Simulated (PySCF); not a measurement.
# methyldichloroborane (CH3BCl2): electronic excitations at several levels of theory

How much do the electronic excitations of methyldichloroborane (CH3BCl2) (`CB(Cl)Cl`) depend on the level of theory, and what does each level cost?

Computed with PySCF 2.14.0, with density-fitted response routines of our own, on a single molecule in the gas phase. Atoms are numbered from 0 throughout.

## 1. The starting structure

7 atoms, charge 0, multiplicity 1; geometry from: GFN2-xTB. The atoms were then displaced at random by about 0.01 Å, so the start is not that level's minimum.

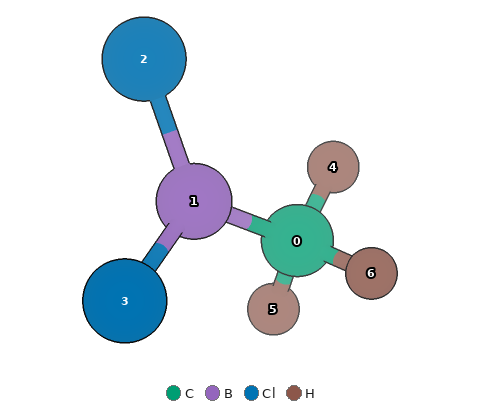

The starting geometry (carbon teal, boron purple, chlorine blue, hydrogen brown), atoms numbered.

## 2. Optimising the geometry at PBE0-D3(BJ)/def2-SVP

Job settings and geometry (Å):

```
{"job": {"xc": "PBE0", "basis": "def2-SVP", "d3": "d3bj", "grid": 1, "shake": 0.01, "kind": "geom"}, "charge": 0, "multiplicity": 1}
C     -0.735370    -0.025780     0.050110
B      0.815560     0.018040    -0.058450
Cl     1.670660     1.499710    -0.138750
Cl     1.749100    -1.444390    -0.102760
H     -1.194820     0.987690     0.060510
H     -1.087330    -0.527750     0.935420
H     -1.183850    -0.536630    -0.796000
```

Started as:

```bash
> OMP_NUM_THREADS=1 python probes_run.py task.json out
```

This one command runs all jobs of the session in turn.

Output:

```text
step   0  E = -984.53975114  max force = 0.026955
step   1  E = -984.54196440  max force = 0.007909
step   2  E = -984.54218029  max force = 0.003272
step   3  E = -984.54221277  max force = 0.000764
step   4  E = -984.54222245  max force = 0.000406
optimisation converged
```

It took 9.1 s on 1 thread of Arm Neoverse V1, shared host; peak memory 0.34 GiB.

Step by step:

```
step  energy from step 0 (eV)  largest force component (eV/Å)
   0                   0.0000                          1.3861
   1                  -0.0602                          0.4067
   2                  -0.0661                          0.1683
   3                  -0.0670                          0.0393
   4                  -0.0672                          0.0209
```

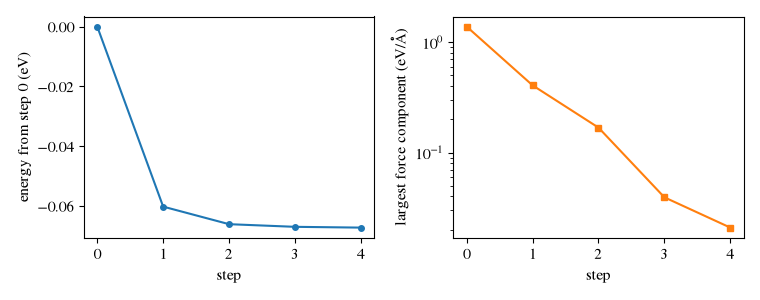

Energy and largest force along the relaxation.

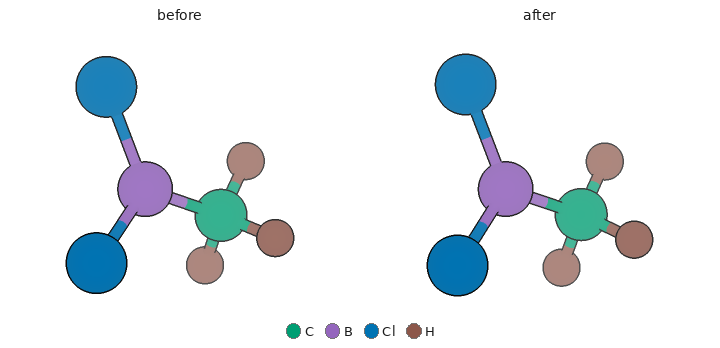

The geometry before (left) and after (right).

Close pairs (by a distance rule), those that changed most:

```
  bond  before (Å)  after (Å)  change (Å)
B1–Cl2       1.713      1.753      +0.041
 C0–H5       1.077      1.103      +0.026
B1–Cl3       1.736      1.757      +0.021
 C0–H6       1.085      1.103      +0.018
 C0–H4       1.113      1.097      -0.015
 C0–B1       1.555      1.557      +0.002
```

The end geometry stands in the next job.

```
                         at the end point                value
  point group (found at 0.08 Å tolerance)                   Cs
rotational constants (GHz, main isotopes)  6.000, 3.147, 2.091
                        dipole moment (D)                 1.41
```

## 3. Excited states and response: wB97X-D/def2-SVPD

Job settings and geometry (Å):

```
{"job": {"kind": "uv", "xc": "wB97X-D", "basis": "def2-SVPD", "ip": true}, "charge": 0, "multiplicity": 1}
C     -0.505217    -0.170785     0.123826
B      1.047260    -0.141683     0.004131
Cl     1.946141     1.359574    -0.105797
Cl     1.964726    -1.639602    -0.033728
H     -0.959194     0.827726     0.157184
H     -0.799266    -0.734375     1.024780
H     -0.926612    -0.729076    -0.729316
```

Level: TDDFT wB97X-D/def2-SVPD, vertical, gas phase, core orbitals frozen in the response.

Output:

```text
coarse grid: 7280 points
cycle   1  E = -984.7611268534  dE =  3.639e-01  |g| = 3.492e-01  |ddm| = 3.001e+00
cycle   2  E = -984.7780357455  dE = -1.691e-02  |g| = 2.998e-01  |ddm| = 8.734e-01
cycle   3  E = -984.8015197129  dE = -2.348e-02  |g| = 2.604e-02  |ddm| = 4.210e-01
cycle   4  E = -984.8017659876  dE = -2.463e-04  |g| = 1.353e-02  |ddm| = 6.204e-02
cycle   5  E = -984.8018234078  dE = -5.742e-05  |g| = 2.296e-03  |ddm| = 2.528e-02
cycle   6  E = -984.8018256268  dE = -2.219e-06  |g| = 6.955e-04  |ddm| = 5.066e-03
final grid: 62024 points
cycle   7  E = -984.9139158462  dE = -6.111e-05  |g| = 4.855e-03  |ddm| = 7.165e-02
cycle   8  E = -984.9139190484  dE = -3.202e-06  |g| = 3.284e-03  |ddm| = 1.268e-02
cycle   9  E = -984.9139216822  dE = -2.634e-06  |g| = 5.146e-04  |ddm| = 4.649e-03
cycle  10  E = -984.9139217613  dE = -7.914e-08  |g| = 1.790e-04  |ddm| = 9.602e-04
cycle  11  E = -984.9139217715  dE = -1.016e-08  |g| = 2.715e-05  |ddm| = 3.362e-04
cycle  12  E = -984.9139217717  dE = -2.467e-10  |g| = 9.162e-06  |ddm| = 6.615e-05
converged SCF energy = -984.9139217717

Static polarisability (au): isotropic 53.697, principal 42.231 56.286 62.574

Singlet excitations
state   eV       nm        f      main configurations
  1   6.2303    199.0   0.00003   H->L 0.99
  2   6.3193    196.2   0.00050   H-1->L 0.99
  3   7.3088    169.6   0.14403   H-2->L 0.95
  4   8.1511    152.1   0.10044   H-3->L 0.94
  5   8.3286    148.9   0.00130   H-4->L 0.97
  6   8.4150    147.3   0.04819   H->L+1 0.90
  7   8.6321    143.6   0.15499   H-1->L+1 0.89
  8   8.7694    141.4   0.00132   H-5->L 0.97
  9   8.8818    139.6   0.00001   H-2->L+1 0.90
 10   9.5258    130.2   0.00728   H->L+5 0.42, H->L+3 0.18, H-1->L+2 0.14

Triplet excitations (Tamm-Dancoff, eV): 5.9919 6.0862 6.4030 7.0999
Vertical ionisation energy (delta-SCF) = 11.5484 eV
```

Wall time 33 s (1 thread of Arm Neoverse V1, shared host); peak memory 0.53 GiB.

The orbitals next to the gap, with their largest atomic shares:

```
orbital      eV                        atoms
 HOMO−3  -12.35  Cl2 37 %, Cl3 30 %, B1 12 %
 HOMO−2  -11.42  Cl3 48 %, Cl2 42 %, B1 10 %
 HOMO−1  -11.12  Cl3 34 %, Cl2 30 %, C0 16 %
   HOMO  -10.91           Cl2 49 %, Cl3 45 %
   LUMO    0.51  B1 45 %, Cl2 19 %, Cl3 17 %
 LUMO+1    1.49  B1 60 %, Cl2 13 %, Cl3 12 %
 LUMO+2    2.93           Cl2 52 %, Cl3 44 %
```

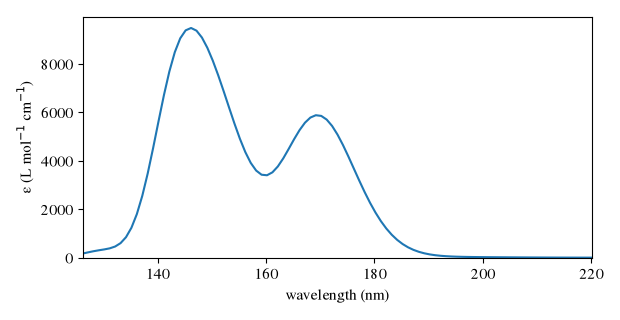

Absorption spectrum: each of the 10 states is a Gaussian band of 0.4 eV half-width at 1/e. Beyond the last state computed it falls off for lack of states.

Ground-state properties from the same run:

```
           property  computed
  dipole moment (D)      1.55
polarisability (Å³)      7.96
 HOMO–LUMO gap (eV)     11.42
      −ε(HOMO) (eV)     10.91
```

## 4. Ultraviolet spectrum: LC-wPBE/def2-SVPD

The job, as its differences from that of step 3:

```diff
@@ -1,2 +1,2 @@
-{"job": {"kind": "uv", "xc": "wB97X-D", "basis": "def2-SVPD", "ip": true}, "charge": 0, "multiplicity": 1}
+{"job": {"kind": "uv", "xc": "LC-wPBE", "basis": "def2-SVPD", "ip": true}, "charge": 0, "multiplicity": 1}
 C     -0.505217    -0.170785     0.123826
```

Level: TDDFT LC-wPBE/def2-SVPD, vertical, gas phase, core orbitals frozen in the response.

Output:

```text
coarse grid: 7280 points
cycle   1  E = -984.4446270449  dE =  4.193e-01  |g| = 3.749e-01  |ddm| = 2.970e+00
cycle   2  E = -984.4720289684  dE = -2.740e-02  |g| = 2.836e-01  |ddm| = 8.881e-01
cycle   3  E = -984.4933126513  dE = -2.128e-02  |g| = 2.662e-02  |ddm| = 4.077e-01
cycle   4  E = -984.4936909790  dE = -3.783e-04  |g| = 9.919e-03  |ddm| = 7.186e-02
cycle   5  E = -984.4937277407  dE = -3.676e-05  |g| = 2.814e-03  |ddm| = 2.043e-02
cycle   6  E = -984.4937309823  dE = -3.242e-06  |g| = 5.649e-04  |ddm| = 5.800e-03
final grid: 62024 points
cycle   7  E = -984.6379637703  dE = -1.559e-05  |g| = 2.982e-03  |ddm| = 2.725e-02
cycle   8  E = -984.6379650252  dE = -1.255e-06  |g| = 2.172e-03  |ddm| = 6.616e-03
cycle   9  E = -984.6379662025  dE = -1.177e-06  |g| = 1.582e-04  |ddm| = 2.682e-03
cycle  10  E = -984.6379662199  dE = -1.744e-08  |g| = 8.857e-05  |ddm| = 3.889e-04
cycle  11  E = -984.6379662235  dE = -3.554e-09  |g| = 2.075e-05  |ddm| = 1.697e-04
cycle  12  E = -984.6379662239  dE = -4.291e-10  |g| = 6.173e-06  |ddm| = 5.449e-05
converged SCF energy = -984.6379662239

Static polarisability (au): isotropic 52.556, principal 41.461 54.923 61.285

Singlet excitations
state   eV       nm        f      main configurations
  1   6.4491    192.3   0.00053   H-1->L 0.73, H->L 0.25
  2   6.4860    191.2   0.00007   H->L 0.74, H-1->L 0.24
  3   7.5275    164.7   0.15389   H-2->L 0.95
  4   8.4522    146.7   0.11567   H-3->L 0.94
  5   8.5624    144.8   0.00138   H-4->L 0.96
  6   8.8909    139.5   0.05083   H->L+1 0.81
  7   9.0283    137.3   0.00143   H-5->L 0.96
  8   9.0861    136.5   0.16005   H-1->L+1 0.81, H->L+2 0.08
  9   9.3341    132.8   0.00000   H-2->L+1 0.82
 10   9.7660    127.0   0.00268   H->L+5 0.37, H->L+9 0.14, H-1->L+2 0.09

Triplet excitations (Tamm-Dancoff, eV): 6.0257 6.2995 6.5343 7.2735
Vertical ionisation energy (delta-SCF) = 11.8702 eV
```

Wall time 44 s (1 thread of Arm Neoverse V1, shared host); peak memory 0.52 GiB.

In short: HOMO -11.86 eV, LUMO 0.92 eV; lowest singlet 6.45 eV.

## 5. Excited states and response: PBE0/6-31G*

The job, as its differences from that of step 4:

```diff
@@ -1,2 +1,2 @@
-{"job": {"kind": "uv", "xc": "LC-wPBE", "basis": "def2-SVPD", "ip": true}, "charge": 0, "multiplicity": 1}
+{"job": {"kind": "uv", "xc": "PBE0", "basis": "6-31G*"}, "charge": 0, "multiplicity": 1}
 C     -0.505217    -0.170785     0.123826
```

With the program's defaults for keys left out, this is: TDDFT PBE0/6-31G*, vertical, gas phase, core orbitals frozen in the response.

Output:

```text
coarse grid: 7280 points
cycle   1  E = -984.8305916032  dE =  3.134e-01  |g| = 3.472e-01  |ddm| = 2.501e+00
cycle   2  E = -984.8300288707  dE =  5.627e-04  |g| = 3.589e-01  |ddm| = 7.267e-01
cycle   3  E = -984.8641283730  dE = -3.410e-02  |g| = 3.773e-02  |ddm| = 3.841e-01
cycle   4  E = -984.8645133513  dE = -3.850e-04  |g| = 1.115e-02  |ddm| = 6.013e-02
cycle   5  E = -984.8645450602  dE = -3.171e-05  |g| = 3.915e-03  |ddm| = 1.850e-02
cycle   6  E = -984.8645495623  dE = -4.502e-06  |g| = 1.863e-04  |ddm| = 5.059e-03
final grid: 62024 points
cycle   7  E = -984.8280021993  dE = -8.892e-06  |g| = 4.892e-03  |ddm| = 1.339e-02
cycle   8  E = -984.8280004533  dE =  1.746e-06  |g| = 5.598e-03  |ddm| = 9.810e-03
cycle   9  E = -984.8280087299  dE = -8.277e-06  |g| = 4.415e-04  |ddm| = 5.642e-03
cycle  10  E = -984.8280087848  dE = -5.487e-08  |g| = 9.896e-05  |ddm| = 7.166e-04
cycle  11  E = -984.8280087875  dE = -2.725e-09  |g| = 2.510e-05  |ddm| = 1.355e-04
cycle  12  E = -984.8280087877  dE = -1.867e-10  |g| = 4.192e-06  |ddm| = 3.452e-05
converged SCF energy = -984.8280087877

Static polarisability (au): isotropic 41.018, principal 26.422 42.648 53.986

Singlet excitations
state   eV       nm        f      main configurations
  1   6.0645    204.4   0.00006   H->L 1.00
  2   6.1705    200.9   0.00063   H-1->L 1.00
  3   7.2003    172.2   0.13577   H-2->L 0.96
  4   8.0447    154.1   0.12987   H-3->L 0.96
  5   8.1586    152.0   0.00172   H-4->L 0.98
  6   8.5950    144.3   0.00216   H-5->L 0.98
  7   9.6165    128.9   0.03540   H->L+1 0.74, H-6->L 0.13
  8   9.6596    128.4   0.05317   H-6->L 0.84, H->L+1 0.13
  9   9.7489    127.2   0.00175   H-7->L 0.91
 10   9.8214    126.2   0.05286   H-1->L+1 0.91

Triplet excitations (Tamm-Dancoff, eV): 5.7858 5.8921 6.1852 6.8462
```

It took 3.5 s on 1 thread of Arm Neoverse V1, shared host; peak memory 0.37 GiB.

In short: HOMO -8.90 eV, LUMO -1.16 eV; lowest singlet 6.06 eV.

## 6. TDDFT and polarisability: PBE0/def2-SVP

The job, as its differences from that of step 5:

```diff
@@ -1,2 +1,2 @@
-{"job": {"kind": "uv", "xc": "PBE0", "basis": "6-31G*"}, "charge": 0, "multiplicity": 1}
+{"job": {"kind": "uv", "xc": "PBE0", "basis": "def2-SVP"}, "charge": 0, "multiplicity": 1}
 C     -0.505217    -0.170785     0.123826
```

Level: TDDFT PBE0/def2-SVP, vertical, gas phase, core orbitals frozen in the response.

Output:

```text
coarse grid: 7280 points
cycle   1  E = -984.4076255316  dE =  2.619e-01  |g| = 3.284e-01  |ddm| = 2.612e+00
cycle   2  E = -984.4054591895  dE =  2.166e-03  |g| = 3.496e-01  |ddm| = 7.168e-01
cycle   3  E = -984.4371893422  dE = -3.173e-02  |g| = 3.716e-02  |ddm| = 3.760e-01
cycle   4  E = -984.4375384213  dE = -3.491e-04  |g| = 1.315e-02  |ddm| = 4.729e-02
cycle   5  E = -984.4375844759  dE = -4.605e-05  |g| = 4.073e-03  |ddm| = 1.766e-02
cycle   6  E = -984.4375889199  dE = -4.444e-06  |g| = 1.454e-04  |ddm| = 4.709e-03
final grid: 62024 points
cycle   7  E = -984.5371406992  dE = -1.109e-05  |g| = 4.594e-03  |ddm| = 1.323e-02
cycle   8  E = -984.5371393677  dE =  1.332e-06  |g| = 5.133e-03  |ddm| = 8.772e-03
cycle   9  E = -984.5371462956  dE = -6.928e-06  |g| = 4.386e-04  |ddm| = 4.682e-03
cycle  10  E = -984.5371463454  dE = -4.978e-08  |g| = 9.350e-05  |ddm| = 6.262e-04
cycle  11  E = -984.5371463478  dE = -2.428e-09  |g| = 2.364e-05  |ddm| = 1.233e-04
cycle  12  E = -984.5371463480  dE = -1.644e-10  |g| = 2.876e-06  |ddm| = 2.966e-05
converged SCF energy = -984.5371463480

Static polarisability (au): isotropic 39.512, principal 28.752 41.210 48.573

Singlet excitations
state   eV       nm        f      main configurations
  1   6.1151    202.8   0.00005   H->L 1.00
  2   6.2571    198.1   0.00119   H-1->L 1.00
  3   7.3305    169.1   0.12621   H-2->L 0.96
  4   8.1501    152.1   0.12493   H-3->L 0.96
  5   8.2428    150.4   0.00198   H-4->L 0.98
  6   8.7097    142.4   0.00231   H-5->L 0.98
  7   9.4389    131.4   0.01028   H->L+1 0.96
  8   9.6252    128.8   0.13717   H-1->L+1 0.97
  9   9.7412    127.3   0.05048   H-6->L 0.97
 10   9.8599    125.7   0.00205   H-7->L 0.97

Triplet excitations (Tamm-Dancoff, eV): 5.8676 5.9316 6.2113 6.9069
```

It took 4 s on 1 thread of Arm Neoverse V1, shared host; peak memory 0.39 GiB.

This run: HOMO -8.78 eV, LUMO -0.99 eV; lowest singlet 6.12 eV.

## 7. Ultraviolet spectrum: PBE0/def2-TZVP

The job, as its differences from that of step 6:

```diff
@@ -1,2 +1,2 @@
-{"job": {"kind": "uv", "xc": "PBE0", "basis": "def2-SVP"}, "charge": 0, "multiplicity": 1}
+{"job": {"kind": "uv", "xc": "PBE0", "basis": "def2-TZVP"}, "charge": 0, "multiplicity": 1}
 C     -0.505217    -0.170785     0.123826
```

With the program's defaults for keys left out, this is: TDDFT PBE0/def2-TZVP, vertical, gas phase, core orbitals frozen in the response.

Output:

```text
coarse grid: 7280 points
cycle   1  E = -984.8918770232  dE =  2.989e-01  |g| = 3.398e-01  |ddm| = 2.001e+00
cycle   2  E = -984.8919100818  dE = -3.306e-05  |g| = 3.533e-01  |ddm| = 5.087e-01
cycle   3  E = -984.9214879950  dE = -2.958e-02  |g| = 4.044e-02  |ddm| = 2.378e-01
cycle   4  E = -984.9217723352  dE = -2.843e-04  |g| = 2.236e-02  |ddm| = 4.655e-02
cycle   5  E = -984.9219035077  dE = -1.312e-04  |g| = 4.196e-03  |ddm| = 1.675e-02
cycle   6  E = -984.9219078815  dE = -4.374e-06  |g| = 1.367e-03  |ddm| = 4.222e-03
final grid: 62024 points
cycle   7  E = -984.9186951183  dE = -2.874e-05  |g| = 5.984e-03  |ddm| = 3.114e-02
cycle   8  E = -984.9186918344  dE =  3.284e-06  |g| = 6.808e-03  |ddm| = 8.371e-03
cycle   9  E = -984.9187034532  dE = -1.162e-05  |g| = 7.925e-04  |ddm| = 4.539e-03
cycle  10  E = -984.9187035704  dE = -1.172e-07  |g| = 2.293e-04  |ddm| = 6.266e-04
cycle  11  E = -984.9187035840  dE = -1.355e-08  |g| = 3.933e-05  |ddm| = 1.704e-04
cycle  12  E = -984.9187035844  dE = -3.922e-10  |g| = 8.501e-06  |ddm| = 3.955e-05
converged SCF energy = -984.9187035844

Static polarisability (au): isotropic 49.527, principal 37.507 51.690 59.386

Singlet excitations
state   eV       nm        f      main configurations
  1   6.0031    206.5   0.00003   H->L 1.00
  2   6.1250    202.4   0.00051   H-1->L 0.99
  3   7.1144    174.3   0.12240   H-2->L 0.95
  4   7.9416    156.1   0.10104   H-3->L 0.95
  5   8.0731    153.6   0.00145   H-4->L 0.98
  6   8.5296    145.4   0.00120   H-5->L 0.98
  7   8.6067    144.1   0.02469   H->L+1 0.98
  8   8.7842    141.1   0.13542   H-1->L+1 0.98
  9   9.0740    136.6   0.00007   H-2->L+1 0.96
 10   9.5036    130.5   0.02245   H->L+2 0.63, H-6->L 0.13, H-1->L+3 0.08

Triplet excitations (Tamm-Dancoff, eV): 5.7397 5.8152 6.0768 6.7627
```

Run time: 9.9 s. Hardware: 1 thread of Arm Neoverse V1, shared host; peak memory 0.63 GiB.

In short: HOMO -8.94 eV, LUMO -1.24 eV; lowest singlet 6.00 eV.

## 8. Ultraviolet spectrum: PBE0/aug-cc-pVDZ

The job, as its differences from that of step 7:

```diff
@@ -1,2 +1,2 @@
-{"job": {"kind": "uv", "xc": "PBE0", "basis": "def2-TZVP"}, "charge": 0, "multiplicity": 1}
+{"job": {"kind": "uv", "xc": "PBE0", "basis": "aug-cc-pVDZ"}, "charge": 0, "multiplicity": 1}
 C     -0.505217    -0.170785     0.123826
```

With the program's defaults for keys left out, this is: TDDFT PBE0/aug-cc-pVDZ, vertical, gas phase, core orbitals frozen in the response.

Output:

```text
coarse grid: 7280 points
cycle   1  E = -984.8403469179  dE =  3.288e-01  |g| = 3.309e-01  |ddm| = 5.020e+00
cycle   2  E = -984.8391710034  dE =  1.176e-03  |g| = 3.464e-01  |ddm| = 1.310e+00
cycle   3  E = -984.8702694597  dE = -3.110e-02  |g| = 3.813e-02  |ddm| = 6.643e-01
cycle   4  E = -984.8706577887  dE = -3.883e-04  |g| = 1.331e-02  |ddm| = 7.922e-02
cycle   5  E = -984.8707055566  dE = -4.777e-05  |g| = 4.229e-03  |ddm| = 2.821e-02
cycle   6  E = -984.8707106479  dE = -5.091e-06  |g| = 2.360e-04  |ddm| = 8.642e-03
final grid: 62024 points
cycle   7  E = -984.8899863779  dE = -8.358e-06  |g| = 4.991e-03  |ddm| = 5.557e-02
cycle   8  E = -984.8899838827  dE =  2.495e-06  |g| = 5.867e-03  |ddm| = 1.992e-02
cycle   9  E = -984.8899930458  dE = -9.163e-06  |g| = 5.466e-04  |ddm| = 1.006e-02
cycle  10  E = -984.8899931285  dE = -8.274e-08  |g| = 9.752e-05  |ddm| = 1.082e-03
cycle  11  E = -984.8899931312  dE = -2.655e-09  |g| = 2.481e-05  |ddm| = 2.577e-04
cycle  12  E = -984.8899931314  dE = -1.864e-10  |g| = 5.013e-06  |ddm| = 6.141e-05
converged SCF energy = -984.8899931314

Static polarisability (au): isotropic 54.268, principal 41.908 57.119 63.778

Singlet excitations
state   eV       nm        f      main configurations
  1   6.0048    206.5   0.00002   H->L 1.00
  2   6.1322    202.2   0.00043   H-1->L 0.99
  3   7.0895    174.9   0.13258   H-2->L 0.95
  4   7.8167    158.6   0.02973   H->L+1 0.95
  5   7.9017    156.9   0.02084   H-3->L 0.70, H-1->L+1 0.25
  6   8.0292    154.4   0.21517   H-1->L+1 0.72, H-3->L 0.25
  7   8.0736    153.6   0.00133   H-4->L 0.98
  8   8.3139    149.1   0.00002   H-2->L+1 0.94
  9   8.5420    145.1   0.00084   H-5->L 0.98
 10   8.7578    141.6   0.01791   H->L+2 0.73, H->L+3 0.13

Triplet excitations (Tamm-Dancoff, eV): 5.7536 5.8315 6.1140 6.7888
```

Wall time 7.7 s (1 thread of Arm Neoverse V1, shared host); peak memory 0.56 GiB.

Key values: HOMO -8.98 eV, LUMO -1.30 eV; lowest singlet 6.00 eV.

## 9. Ultraviolet spectrum: PBE0/aug-cc-pVTZ

The job, as its differences from that of step 8:

```diff
@@ -1,2 +1,2 @@
-{"job": {"kind": "uv", "xc": "PBE0", "basis": "aug-cc-pVDZ"}, "charge": 0, "multiplicity": 1}
+{"job": {"kind": "uv", "xc": "PBE0", "basis": "aug-cc-pVTZ"}, "charge": 0, "multiplicity": 1}
 C     -0.505217    -0.170785     0.123826
```

Level: TDDFT PBE0/aug-cc-pVTZ, vertical, gas phase, core orbitals frozen in the response.

Output:

```text
coarse grid: 7280 points
cycle   1  E = -984.8875933066  dE =  3.068e-01  |g| = 3.389e-01  |ddm| = 4.992e+00
cycle   2  E = -984.8870687817  dE =  5.245e-04  |g| = 3.579e-01  |ddm| = 1.262e+00
cycle   3  E = -984.9176239114  dE = -3.056e-02  |g| = 3.802e-02  |ddm| = 5.828e-01
cycle   4  E = -984.9179076676  dE = -2.838e-04  |g| = 2.098e-02  |ddm| = 7.615e-02
cycle   5  E = -984.9180265473  dE = -1.189e-04  |g| = 4.336e-03  |ddm| = 3.273e-02
cycle   6  E = -984.9180313837  dE = -4.836e-06  |g| = 7.721e-04  |ddm| = 7.540e-03
final grid: 62024 points
cycle   7  E = -984.9330188048  dE = -3.530e-05  |g| = 5.617e-03  |ddm| = 1.448e-01
cycle   8  E = -984.9330161169  dE =  2.688e-06  |g| = 6.464e-03  |ddm| = 2.040e-02
cycle   9  E = -984.9330264906  dE = -1.037e-05  |g| = 6.300e-04  |ddm| = 1.068e-02
cycle  10  E = -984.9330265836  dE = -9.302e-08  |g| = 1.711e-04  |ddm| = 9.736e-04
cycle  11  E = -984.9330265908  dE = -7.164e-09  |g| = 4.609e-05  |ddm| = 3.375e-04
cycle  12  E = -984.9330265913  dE = -5.784e-10  |g| = 7.223e-06  |ddm| = 8.117e-05
converged SCF energy = -984.9330265913

Static polarisability (au): isotropic 55.097, principal 42.848 57.936 64.506

Singlet excitations
state   eV       nm        f      main configurations
  1   5.9968    206.8   0.00002   H->L 1.00
  2   6.1163    202.7   0.00043   H-1->L 0.99
  3   7.0652    175.5   0.13003   H-2->L 0.95
  4   7.8027    158.9   0.02944   H->L+1 0.94
  5   7.8784    157.4   0.02299   H-3->L 0.73, H-1->L+1 0.22
  6   8.0023    154.9   0.20164   H-1->L+1 0.74, H-3->L 0.23
  7   8.0468    154.1   0.00123   H-4->L 0.98
  8   8.2913    149.5   0.00002   H-2->L+1 0.94
  9   8.5150    145.6   0.00086   H-5->L 0.98
 10   8.6997    142.5   0.01502   H->L+2 0.66, H->L+3 0.19

Triplet excitations (Tamm-Dancoff, eV): 5.7364 5.8171 6.0831 6.7653
```

It took 22 s on 1 thread of Arm Neoverse V1, shared host; peak memory 0.95 GiB.

Key values: HOMO -8.99 eV, LUMO -1.31 eV; lowest singlet 6.00 eV.

(Continued in part 2 of 2.)
